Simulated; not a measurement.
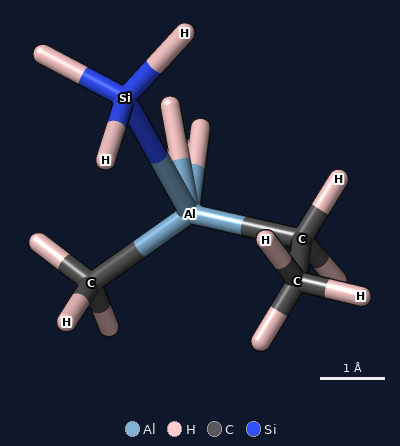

The input geometry (stick view, seen at a tilt). Sticks mark near contacts.

**C₃H₁₃AlSi: molecular dynamics (part 1 of 5)**

C₃H₁₃AlSi, computed with RKS PBE-D4/6-31G*.

It belongs to a series of runs on one base structure; here: dynamics from the highest image of the converged band.

Input:
```yaml
crystal:
  periodic: [false, false, false]
  atoms:
    - { symbol: Al, position_ang: [0.135557, 0.030755, -0.104233] }
    - { symbol: H, position_ang: [-0.098392, -0.280604, 1.59207] }
    - { symbol: C, position_ang: [2.030323, -0.281216, -0.556186] }
    - { symbol: H, position_ang: [2.230571, -1.355863, -0.712007] }
    - { symbol: H, position_ang: [2.319167, 0.248416, -1.480263] }
    - { symbol: H, position_ang: [2.695623, 0.067255, 0.252429] }
    - { symbol: C, position_ang: [-1.58528, -0.24212, -1.052344] }
    - { symbol: H, position_ang: [-1.686195, -1.322874, -1.272465] }
    - { symbol: H, position_ang: [-2.409616, -0.004145, -0.35396] }
    - { symbol: C, position_ang: [-1.734918, 0.571472, -2.353117] }
    - { symbol: H, position_ang: [-2.690603, 0.354586, -2.865688] }
    - { symbol: H, position_ang: [-1.707186, 1.658377, -2.160584] }
    - { symbol: H, position_ang: [-0.925996, 0.351348, -3.073019] }
    - { symbol: Si, position_ang: [0.01905, 2.568137, 0.628869] }
    - { symbol: H, position_ang: [1.085527, 3.15073, 1.513733] }
    - { symbol: H, position_ang: [0.262292, 3.114507, -0.757069] }
    - { symbol: H, position_ang: [-1.311081, 3.105147, 1.078622] }
    - { symbol: H, position_ang: [-0.06074, 0.836294, 1.406611] }
basis:
  gaussian: { orbitals: "6-31G*" }
hamiltonian:
  xc: pbe
  dispersion: d4
md:
  timestep: 0.5
  n_steps: 200
  ensemble: nve
  temperature: 100.0
  initial_velocities: maxwell_boltzmann
  seed: 10137
```

Run on 4 threads of Arm Neoverse V1, 24 GiB of memory available, shared host.

Launch command:
```bash
dft run input.yaml --threads 4 --pin off --max-ram 5120MiB --backend cpu --events-out ev --progress --plain --runs-dir out
```

Output:
```
Engine: dft, aarch64-unknown-linux-gnu
Functional definition: PBE
  parameter kappa = 0.804
  parameter beta = 0.06672455060314922
  exchange = pbe_x(kappa = kappa, mu = beta*pi^2/3)
  correlation = pbe_c(beta = beta)
1499 factors; their error is unknown
mean field evaluation 1: about -17767.8335 eV, gradient 7.6e1 eV
mean field evaluation 2: about -17742.4840 eV, gradient 1.2e2 eV
mean field evaluation 4: about -17781.9531 eV, gradient 7.6e0 eV
mean field evaluation 8: about -17782.0291 eV, gradient 3.2e-1 eV
mean field evaluation 16: about -17782.0294 eV, gradient 7.2e-5 eV
mean field -17782.02936439 eV, -653.4775260489 hartree, gradient 1.6e-5 eV, S^2 0.000000; 0 other end points of the search recorded, 0 dependent functions left out
the calculation of the forces begins
reference -17782.02940977 eV, -653.4775277165 hartree; 29, 29 occupied and 80, 80 virtual orbitals, 1499 factors
md step     0: t =     0.00 fs  T =   100.0 K  F+E_penalty+E_count = -17782.40540342 eV  E_kin = 0.206816 eV  conserved = -17782.19858742 eV  (29 SCF iters)
these checks for a lower state are left out or cut short: starts, cluster_reference, orbital_swaps, neighbouring_geometries, increment
1499 factors; their error is unknown
mean field -17782.02630787 eV, -653.4774137237 hartree, gradient 2.2e-5 eV, S^2 0.000000; 0 other end points of the search recorded, 0 dependent functions left out
the calculation of the forces begins
reference -17782.02635323 eV, -653.4774153909 hartree; 29, 29 occupied and 80, 80 virtual orbitals, 1499 factors
md step     1: t =     0.50 fs  T =    98.6 K  F+E_penalty+E_count = -17782.40241668 eV  E_kin = 0.203859 eV  conserved = -17782.19855797 eV  (30 SCF iters)
[... from here on the SCF iterations and repeated set-up lines of each step are left out, up to the last step ...]
md step     2: t =     1.00 fs  T =    94.6 K  F+E_penalty+E_count = -17782.39402191 eV  E_kin = 0.195554 eV  conserved = -17782.19846828 eV  (30 SCF iters)
md step     3: t =     1.50 fs  T =    88.6 K  F+E_penalty+E_count = -17782.38165239 eV  E_kin = 0.183313 eV  conserved = -17782.19833976 eV  (31 SCF iters)
md step     4: t =     2.00 fs  T =    81.8 K  F+E_penalty+E_count = -17782.36735338 eV  E_kin = 0.169152 eV  conserved = -17782.19820132 eV  (29 SCF iters)
md step     5: t =     2.50 fs  T =    75.1 K  F+E_penalty+E_count = -17782.35332546 eV  E_kin = 0.155243 eV  conserved = -17782.19808218 eV  (29 SCF iters)
md step     6: t =     3.00 fs  T =    69.4 K  F+E_penalty+E_count = -17782.34145901 eV  E_kin = 0.143453 eV  conserved = -17782.19800645 eV  (30 SCF iters)
md step     7: t =     3.50 fs  T =    65.3 K  F+E_penalty+E_count = -17782.33295562 eV  E_kin = 0.134968 eV  conserved = -17782.19798752 eV  (29 SCF iters)
md step     8: t =     4.00 fs  T =    62.9 K  F+E_penalty+E_count = -17782.32811899 eV  E_kin = 0.130094 eV  conserved = -17782.19802511 eV  (30 SCF iters)
md step     9: t =     4.50 fs  T =    62.0 K  F+E_penalty+E_count = -17782.32636199 eV  E_kin = 0.128257 eV  conserved = -17782.19810527 eV  (30 SCF iters)
md step    10: t =     5.00 fs  T =    62.0 K  F+E_penalty+E_count = -17782.32643111 eV  E_kin = 0.128228 eV  conserved = -17782.19820278 eV  (30 SCF iters)
md step    11: t =     5.50 fs  T =    62.1 K  F+E_penalty+E_count = -17782.32680171 eV  E_kin = 0.128513 eV  conserved = -17782.19828838 eV  (30 SCF iters)
md step    12: t =     6.00 fs  T =    61.8 K  F+E_penalty+E_count = -17782.32614423 eV  E_kin = 0.127809 eV  conserved = -17782.19833493 eV  (31 SCF iters)
md step    13: t =     6.50 fs  T =    60.6 K  F+E_penalty+E_count = -17782.32374174 eV  E_kin = 0.125415 eV  conserved = -17782.19832705 eV  (30 SCF iters)
md step    14: t =     7.00 fs  T =    58.7 K  F+E_penalty+E_count = -17782.31972560 eV  E_kin = 0.121459 eV  conserved = -17782.19826683 eV  (31 SCF iters)
md step    15: t =     7.50 fs  T =    56.5 K  F+E_penalty+E_count = -17782.31503818 eV  E_kin = 0.116864 eV  conserved = -17782.19817453 eV  (31 SCF iters)
md step    16: t =     8.00 fs  T =    54.7 K  F+E_penalty+E_count = -17782.31111341 eV  E_kin = 0.113031 eV  conserved = -17782.19808268 eV  (31 SCF iters)
md step    17: t =     8.50 fs  T =    53.8 K  F+E_penalty+E_count = -17782.30937664 eV  E_kin = 0.111354 eV  conserved = -17782.19802267 eV  (31 SCF iters)
md step    18: t =     9.00 fs  T =    54.5 K  F+E_penalty+E_count = -17782.31076159 eV  E_kin = 0.112750 eV  conserved = -17782.19801157 eV  (29 SCF iters)
md step    19: t =     9.50 fs  T =    56.8 K  F+E_penalty+E_count = -17782.31544841 eV  E_kin = 0.117403 eV  conserved = -17782.19804512 eV  (29 SCF iters)
md step    20: t =    10.00 fs  T =    60.4 K  F+E_penalty+E_count = -17782.32292672 eV  E_kin = 0.124825 eV  conserved = -17782.19810149 eV  (30 SCF iters)
md step    21: t =    10.50 fs  T =    64.9 K  F+E_penalty+E_count = -17782.33232824 eV  E_kin = 0.134175 eV  conserved = -17782.19815299 eV  (30 SCF iters)
md step    22: t =    11.00 fs  T =    70.0 K  F+E_penalty+E_count = -17782.34285308 eV  E_kin = 0.144674 eV  conserved = -17782.19817876 eV  (29 SCF iters)
md step    23: t =    11.50 fs  T =    75.4 K  F+E_penalty+E_count = -17782.35409747 eV  E_kin = 0.155926 eV  conserved = -17782.19817187 eV  (30 SCF iters)
md step    24: t =    12.00 fs  T =    81.2 K  F+E_penalty+E_count = -17782.36616923 eV  E_kin = 0.168030 eV  conserved = -17782.19813932 eV  (29 SCF iters)
md step    25: t =    12.50 fs  T =    87.8 K  F+E_penalty+E_count = -17782.37958512 eV  E_kin = 0.181488 eV  conserved = -17782.19809760 eV  (30 SCF iters)
md step    26: t =    13.00 fs  T =    95.2 K  F+E_penalty+E_count = -17782.39502192 eV  E_kin = 0.196957 eV  conserved = -17782.19806506 eV  (29 SCF iters)
md step    27: t =    13.50 fs  T =   103.9 K  F+E_penalty+E_count = -17782.41302817 eV  E_kin = 0.214972 eV  conserved = -17782.19805633 eV  (30 SCF iters)
md step    28: t =    14.00 fs  T =   114.0 K  F+E_penalty+E_count = -17782.43378953 eV  E_kin = 0.235711 eV  conserved = -17782.19807871 eV  (29 SCF iters)
md step    29: t =    14.50 fs  T =   125.2 K  F+E_penalty+E_count = -17782.45700985 eV  E_kin = 0.258879 eV  conserved = -17782.19813049 eV  (30 SCF iters)
md step    30: t =    15.00 fs  T =   137.2 K  F+E_penalty+E_count = -17782.48193332 eV  E_kin = 0.283731 eV  conserved = -17782.19820190 eV  (30 SCF iters)
md step    31: t =    15.50 fs  T =   149.5 K  F+E_penalty+E_count = -17782.50749583 eV  E_kin = 0.309219 eV  conserved = -17782.19827710 eV  (30 SCF iters)
md step    32: t =    16.00 fs  T =   161.6 K  F+E_penalty+E_count = -17782.53257058 eV  E_kin = 0.334232 eV  conserved = -17782.19833848 eV  (30 SCF iters)
md step    33: t =    16.50 fs  T =   173.0 K  F+E_penalty+E_count = -17782.55625040 eV  E_kin = 0.357881 eV  conserved = -17782.19836922 eV  (29 SCF iters)
md step    34: t =    17.00 fs  T =   183.6 K  F+E_penalty+E_count = -17782.57810914 eV  E_kin = 0.379751 eV  conserved = -17782.19835857 eV  (29 SCF iters)
md step    35: t =    17.50 fs  T =   193.4 K  F+E_penalty+E_count = -17782.59837092 eV  E_kin = 0.400066 eV  conserved = -17782.19830469 eV  (30 SCF iters)
md step    36: t =    18.00 fs  T =   202.9 K  F+E_penalty+E_count = -17782.61792883 eV  E_kin = 0.419710 eV  conserved = -17782.19821874 eV  (29 SCF iters)
md step    37: t =    18.50 fs  T =   212.8 K  F+E_penalty+E_count = -17782.63816532 eV  E_kin = 0.440041 eV  conserved = -17782.19812444 eV  (29 SCF iters)
md step    38: t =    19.00 fs  T =   223.6 K  F+E_penalty+E_count = -17782.66057958 eV  E_kin = 0.462527 eV  conserved = -17782.19805300 eV  (30 SCF iters)
md step    39: t =    19.50 fs  T =   236.1 K  F+E_penalty+E_count = -17782.68630144 eV  E_kin = 0.488268 eV  conserved = -17782.19803332 eV  (30 SCF iters)
md step    40: t =    20.00 fs  T =   250.3 K  F+E_penalty+E_count = -17782.71564617 eV  E_kin = 0.517566 eV  conserved = -17782.19808002 eV  (29 SCF iters)
md step    41: t =    20.50 fs  T =   265.8 K  F+E_penalty+E_count = -17782.74788969 eV  E_kin = 0.549703 eV  conserved = -17782.19818630 eV  (29 SCF iters)
md step    42: t =    21.00 fs  T =   281.9 K  F+E_penalty+E_count = -17782.78137477 eV  E_kin = 0.583049 eV  conserved = -17782.19832576 eV  (29 SCF iters, 3 dispersion substeps)
md step    43: t =    21.50 fs  T =   297.6 K  F+E_penalty+E_count = -17782.81392143 eV  E_kin = 0.615460 eV  conserved = -17782.19846149 eV  (29 SCF iters, 3 dispersion substeps)
md step    44: t =    22.00 fs  T =   311.8 K  F+E_penalty+E_count = -17782.84339018 eV  E_kin = 0.644829 eV  conserved = -17782.19856139 eV  (29 SCF iters, 3 dispersion substeps)
md step    45: t =    22.50 fs  T =   323.8 K  F+E_penalty+E_count = -17782.86818948 eV  E_kin = 0.669583 eV  conserved = -17782.19860625 eV  (30 SCF iters, 3 dispersion substeps)
md step    46: t =    23.00 fs  T =   333.1 K  F+E_penalty+E_count = -17782.88758337 eV  E_kin = 0.688990 eV  conserved = -17782.19859335 eV  (29 SCF iters, 3 dispersion substeps)
md step    47: t =    23.50 fs  T =   340.0 K  F+E_penalty+E_count = -17782.90174691 eV  E_kin = 0.703214 eV  conserved = -17782.19853278 eV  (29 SCF iters, 3 dispersion substeps)
md step    48: t =    24.00 fs  T =   344.8 K  F+E_penalty+E_count = -17782.91161058 eV  E_kin = 0.713167 eV  conserved = -17782.19844362 eV  (29 SCF iters, 3 dispersion substeps)
md step    49: t =    24.50 fs  T =   348.2 K  F+E_penalty+E_count = -17782.91856484 eV  E_kin = 0.720217 eV  conserved = -17782.19834796 eV  (30 SCF iters, 3 dispersion substeps)
md step    50: t =    25.00 fs  T =   351.0 K  F+E_penalty+E_count = -17782.92410522 eV  E_kin = 0.725837 eV  conserved = -17782.19826793 eV  (29 SCF iters, 3 dispersion substeps)
md step    51: t =    25.50 fs  T =   353.6 K  F+E_penalty+E_count = -17782.92948076 eV  E_kin = 0.731260 eV  conserved = -17782.19822070 eV  (28 SCF iters, 3 dispersion substeps)
md step    52: t =    26.00 fs  T =   356.5 K  F+E_penalty+E_count = -17782.93541788 eV  E_kin = 0.737203 eV  conserved = -17782.19821445 eV  (28 SCF iters, 3 dispersion substeps)
md step    53: t =    26.50 fs  T =   359.6 K  F+E_penalty+E_count = -17782.94199093 eV  E_kin = 0.743745 eV  conserved = -17782.19824568 eV  (28 SCF iters, 3 dispersion substeps)
md step    54: t =    27.00 fs  T =   362.8 K  F+E_penalty+E_count = -17782.94868689 eV  E_kin = 0.750389 eV  conserved = -17782.19829771 eV  (29 SCF iters, 3 dispersion substeps)
md step    55: t =    27.50 fs  T =   365.7 K  F+E_penalty+E_count = -17782.95466142 eV  E_kin = 0.756312 eV  conserved = -17782.19834945 eV  (29 SCF iters, 3 dispersion substeps)
md step    56: t =    28.00 fs  T =   367.8 K  F+E_penalty+E_count = -17782.95908801 eV  E_kin = 0.760709 eV  conserved = -17782.19837898 eV  (29 SCF iters, 3 dispersion substeps)
md step    57: t =    28.50 fs  T =   369.0 K  F+E_penalty+E_count = -17782.96148935 eV  E_kin = 0.763115 eV  conserved = -17782.19837485 eV  (29 SCF iters, 3 dispersion substeps)
md step    58: t =    29.00 fs  T =   369.2 K  F+E_penalty+E_count = -17782.96191968 eV  E_kin = 0.763582 eV  conserved = -17782.19833817 eV  (29 SCF iters, 3 dispersion substeps)
md step    59: t =    29.50 fs  T =   368.8 K  F+E_penalty+E_count = -17782.96094103 eV  E_kin = 0.762658 eV  conserved = -17782.19828325 eV  (29 SCF iters, 3 dispersion substeps)
md step    60: t =    30.00 fs  T =   368.0 K  F+E_penalty+E_count = -17782.95939540 eV  E_kin = 0.761162 eV  conserved = -17782.19823319 eV  (29 SCF iters, 3 dispersion substeps)
md step    61: t =    30.50 fs  T =   367.4 K  F+E_penalty+E_count = -17782.95805165 eV  E_kin = 0.759842 eV  conserved = -17782.19820931 eV  (28 SCF iters, 3 dispersion substeps)
md step    62: t =    31.00 fs  T =   367.0 K  F+E_penalty+E_count = -17782.95727556 eV  E_kin = 0.759054 eV  conserved = -17782.19822172 eV  (29 SCF iters, 3 dispersion substeps)
md step    63: t =    31.50 fs  T =   366.8 K  F+E_penalty+E_count = -17782.95687979 eV  E_kin = 0.758618 eV  conserved = -17782.19826186 eV  (29 SCF iters, 3 dispersion substeps)
md step    64: t =    32.00 fs  T =   366.5 K  F+E_penalty+E_count = -17782.95625221 eV  E_kin = 0.757946 eV  conserved = -17782.19830639 eV  (29 SCF iters, 3 dispersion substeps)
md step    65: t =    32.50 fs  T =   365.7 K  F+E_penalty+E_count = -17782.95471227 eV  E_kin = 0.756384 eV  conserved = -17782.19832868 eV  (29 SCF iters, 3 dispersion substeps)
md step    66: t =    33.00 fs  T =   364.4 K  F+E_penalty+E_count = -17782.95191508 eV  E_kin = 0.753602 eV  conserved = -17782.19831297 eV  (29 SCF iters, 3 dispersion substeps)
md step    67: t =    33.50 fs  T =   362.6 K  F+E_penalty+E_count = -17782.94808952 eV  E_kin = 0.749827 eV  conserved = -17782.19826268 eV  (29 SCF iters, 3 dispersion substeps)
md step    68: t =    34.00 fs  T =   360.6 K  F+E_penalty+E_count = -17782.94399616 eV  E_kin = 0.745802 eV  conserved = -17782.19819464 eV  (29 SCF iters, 3 dispersion substeps)
md step    69: t =    34.50 fs  T =   359.0 K  F+E_penalty+E_count = -17782.94066793 eV  E_kin = 0.742537 eV  conserved = -17782.19813113 eV  (30 SCF iters, 3 dispersion substeps)
md step    70: t =    35.00 fs  T =   358.3 K  F+E_penalty+E_count = -17782.93908279 eV  E_kin = 0.740995 eV  conserved = -17782.19808786 eV  (30 SCF iters, 3 dispersion substeps)
md step    71: t =    35.50 fs  T =   358.7 K  F+E_penalty+E_count = -17782.93991885 eV  E_kin = 0.741847 eV  conserved = -17782.19807156 eV  (31 SCF iters, 3 dispersion substeps)
md step    72: t =    36.00 fs  T =   360.4 K  F+E_penalty+E_count = -17782.94343671 eV  E_kin = 0.745353 eV  conserved = -17782.19808374 eV  (29 SCF iters, 3 dispersion substeps)
md step    73: t =    36.50 fs  T =   363.3 K  F+E_penalty+E_count = -17782.94945226 eV  E_kin = 0.751330 eV  conserved = -17782.19812217 eV  (30 SCF iters, 3 dispersion substeps)
md step    74: t =    37.00 fs  T =   367.1 K  F+E_penalty+E_count = -17782.95736002 eV  E_kin = 0.759177 eV  conserved = -17782.19818337 eV  (31 SCF iters, 3 dispersion substeps)
md step    75: t =    37.50 fs  T =   371.3 K  F+E_penalty+E_count = -17782.96618773 eV  E_kin = 0.767927 eV  conserved = -17782.19826105 eV  (31 SCF iters, 3 dispersion substeps)
md step    76: t =    38.00 fs  T =   375.4 K  F+E_penalty+E_count = -17782.97470202 eV  E_kin = 0.776359 eV  conserved = -17782.19834336 eV  (30 SCF iters, 3 dispersion substeps)
md step    77: t =    38.50 fs  T =   378.7 K  F+E_penalty+E_count = -17782.98159435 eV  E_kin = 0.783181 eV  conserved = -17782.19841369 eV  (30 SCF iters, 3 dispersion substeps)
md step    78: t =    39.00 fs  T =   380.7 K  F+E_penalty+E_count = -17782.98574806 eV  E_kin = 0.787295 eV  conserved = -17782.19845282 eV  (30 SCF iters, 3 dispersion substeps)
md step    79: t =    39.50 fs  T =   381.1 K  F+E_penalty+E_count = -17782.98654846 eV  E_kin = 0.788105 eV  conserved = -17782.19844372 eV  (31 SCF iters, 3 dispersion substeps)
md step    80: t =    40.00 fs  T =   379.9 K  F+E_penalty+E_count = -17782.98414525 eV  E_kin = 0.785765 eV  conserved = -17782.19838025 eV  (30 SCF iters, 3 dispersion substeps)
md step    81: t =    40.50 fs  T =   377.8 K  F+E_penalty+E_count = -17782.97953613 eV  E_kin = 0.781261 eV  conserved = -17782.19827491 eV  (30 SCF iters, 3 dispersion substeps)
md step    82: t =    41.00 fs  T =   375.3 K  F+E_penalty+E_count = -17782.97436298 eV  E_kin = 0.776204 eV  conserved = -17782.19815875 eV  (29 SCF iters, 3 dispersion substeps)
md step    83: t =    41.50 fs  T =   373.4 K  F+E_penalty+E_count = -17782.97042421 eV  E_kin = 0.772353 eV  conserved = -17782.19807121 eV  (29 SCF iters, 3 dispersion substeps)
md step    84: t =    42.00 fs  T =   372.8 K  F+E_penalty+E_count = -17782.96906648 eV  E_kin = 0.771023 eV  conserved = -17782.19804304 eV  (29 SCF iters, 3 dispersion substeps)
md step    85: t =    42.50 fs  T =   373.6 K  F+E_penalty+E_count = -17782.97072223 eV  E_kin = 0.772642 eV  conserved = -17782.19807998 eV  (29 SCF iters, 3 dispersion substeps)
md step    86: t =    43.00 fs  T =   375.5 K  F+E_penalty+E_count = -17782.97481813 eV  E_kin = 0.776656 eV  conserved = -17782.19816209 eV  (30 SCF iters, 3 dispersion substeps)
md step    87: t =    43.50 fs  T =   378.0 K  F+E_penalty+E_count = -17782.98007625 eV  E_kin = 0.781820 eV  conserved = -17782.19825598 eV  (29 SCF iters, 3 dispersion substeps)
md step    88: t =    44.00 fs  T =   380.4 K  F+E_penalty+E_count = -17782.98502845 eV  E_kin = 0.786697 eV  conserved = -17782.19833181 eV  (29 SCF iters, 3 dispersion substeps)
md step    89: t =    44.50 fs  T =   382.0 K  F+E_penalty+E_count = -17782.98848515 eV  E_kin = 0.790112 eV  conserved = -17782.19837292 eV  (29 SCF iters, 3 dispersion substeps)
md step    90: t =    45.00 fs  T =   382.7 K  F+E_penalty+E_count = -17782.98978649 eV  E_kin = 0.791406 eV  conserved = -17782.19838080 eV  (29 SCF iters, 3 dispersion substeps)
md step    91: t =    45.50 fs  T =   382.2 K  F+E_penalty+E_count = -17782.98879603 eV  E_kin = 0.790429 eV  conserved = -17782.19836663 eV  (29 SCF iters, 3 dispersion substeps)
md step    92: t =    46.00 fs  T =   380.7 K  F+E_penalty+E_count = -17782.98573628 eV  E_kin = 0.787394 eV  conserved = -17782.19834254 eV  (30 SCF iters, 3 dispersion substeps)
md step    93: t =    46.50 fs  T =   378.4 K  F+E_penalty+E_count = -17782.98099845 eV  E_kin = 0.782682 eV  conserved = -17782.19831650 eV  (29 SCF iters, 3 dispersion substeps)
md step    94: t =    47.00 fs  T =   375.6 K  F+E_penalty+E_count = -17782.97502308 eV  E_kin = 0.776734 eV  conserved = -17782.19828883 eV  (29 SCF iters, 3 dispersion substeps)
md step    95: t =    47.50 fs  T =   372.3 K  F+E_penalty+E_count = -17782.96828456 eV  E_kin = 0.770028 eV  conserved = -17782.19825658 eV  (29 SCF iters, 3 dispersion substeps)
md step    96: t =    48.00 fs  T =   369.0 K  F+E_penalty+E_count = -17782.96132551 eV  E_kin = 0.763107 eV  conserved = -17782.19821897 eV  (30 SCF iters, 3 dispersion substeps)
md step    97: t =    48.50 fs  T =   365.8 K  F+E_penalty+E_count = -17782.95475527 eV  E_kin = 0.756572 eV  conserved = -17782.19818297 eV  (29 SCF iters, 3 dispersion substeps)
md step    98: t =    49.00 fs  T =   363.1 K  F+E_penalty+E_count = -17782.94914850 eV  E_kin = 0.750989 eV  conserved = -17782.19815949 eV  (30 SCF iters, 3 dispersion substeps)
md step    99: t =    49.50 fs  T =   361.1 K  F+E_penalty+E_count = -17782.94488045 eV  E_kin = 0.746724 eV  conserved = -17782.19815674 eV  (29 SCF iters, 3 dispersion substeps)
md step   100: t =    50.00 fs  T =   359.7 K  F+E_penalty+E_count = -17782.94200999 eV  E_kin = 0.743837 eV  conserved = -17782.19817253 eV  (29 SCF iters, 3 dispersion substeps)
md step   101: t =    50.50 fs  T =   358.8 K  F+E_penalty+E_count = -17782.94032283 eV  E_kin = 0.742130 eV  conserved = -17782.19819322 eV  (29 SCF iters, 3 dispersion substeps)
md step   102: t =    51.00 fs  T =   358.5 K  F+E_penalty+E_count = -17782.93954013 eV  E_kin = 0.741339 eV  conserved = -17782.19820160 eV  (29 SCF iters, 3 dispersion substeps)
md step   103: t =    51.50 fs  T =   358.5 K  F+E_penalty+E_count = -17782.93956691 eV  E_kin = 0.741376 eV  conserved = -17782.19819070 eV  (29 SCF iters, 3 dispersion substeps)
md step   104: t =    52.00 fs  T =   359.0 K  F+E_penalty+E_count = -17782.94059557 eV  E_kin = 0.742428 eV  conserved = -17782.19816771 eV  (29 SCF iters, 3 dispersion substeps)
md step   105: t =    52.50 fs  T =   360.1 K  F+E_penalty+E_count = -17782.94297516 eV  E_kin = 0.744821 eV  conserved = -17782.19815406 eV  (29 SCF iters, 3 dispersion substeps)
md step   106: t =    53.00 fs  T =   362.0 K  F+E_penalty+E_count = -17782.94688631 eV  E_kin = 0.748715 eV  conserved = -17782.19817153 eV  (29 SCF iters, 3 dispersion substeps)
md step   107: t =    53.50 fs  T =   364.5 K  F+E_penalty+E_count = -17782.95201185 eV  E_kin = 0.753783 eV  conserved = -17782.19822844 eV  (29 SCF iters, 3 dispersion substeps)
```

Time and hardware: the PBE-D4/6-31G* dynamics run behind this (18 atoms in its input) took 5.5 min of wall time on 4 threads of Arm Neoverse V1. The machine was shared, so the time is rough. The program was a development build.
